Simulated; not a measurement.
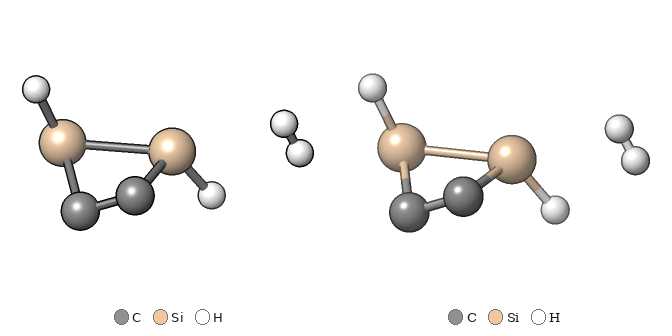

Two views of one molecule.

Computed geometry: PBE0-D4/def2-TZVP optimisation. No frequency run is at hand to confirm it as a minimum.

Count the atoms of each element.

Answer. C₂H₄Si₂, 8 atoms: 2 carbon, 4 hydrogen and 2 silicon. Judged by distances it falls into 2 fragments: C2H2Si2, H2.

How many atoms are distinct by symmetry?

Answer. 8: 1 C, 1 C, 1 Si, 1 Si, 1 H, 1 H, 1 H, 1 H.

Timing: the PBE0-D4/def2-TZVP run behind this (8 atoms in its input) took 65 s of wall time on 2 threads of Arm Neoverse V2. The host was shared with other jobs. The program was a development build.
